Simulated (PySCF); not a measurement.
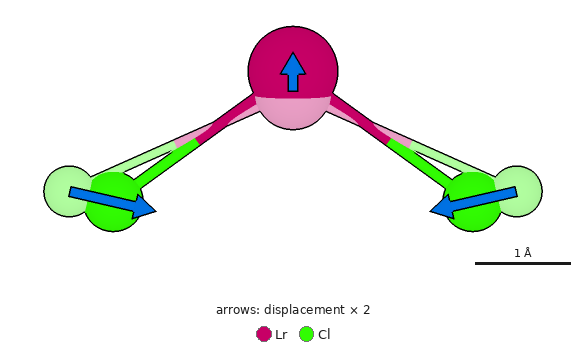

A relaxation of LrCl$_{2}$ (charge +1). The starting structure is drawn faded, the final one solid; blue arrows show the displacements, 2 times their true length. The two geometries are superimposed by the best rigid fit.

Style: ball-and-stick. Shown at a tilt.

Computed with PySCF 2.14.0, RKS PBE0, Lr Stuttgart RSC 1997 with ECP60, Cl def2-SVP; non-relativistic Hamiltonian with scalar-relativistic core potentials; density fitting. Set-up: symmetry kept (C2v).

> Atoms of which element are displaced furthest, and by how much?

Chlorine: up to 0.47 Å, against 0.21 Å for lawrencium.

> What happened in the run?

After 6 geometry steps the energy has fallen by 18.8 kcal/mol. The largest force component goes from 2.4 to 0.00098 eV/Å. The largest moves after the best rigid fit, 0.47 Å, are those of Cl atoms. By element the largest moves are Cl 0.47 Å, Lr 0.21 Å. Some distances before and after: Cl–Lr 2.580 → 2.340 Å. Among the angles between lasting bonds that change: Cl–Lr–Cl 131.8° → 108.0°. Cost: 79 s on 2 threads of Intel(R) Xeon(R) Platinum 8259CL CPU @ 2.50GHz (Skylake/Cascade Lake), with other jobs on the host, peak memory 0.68 GiB.
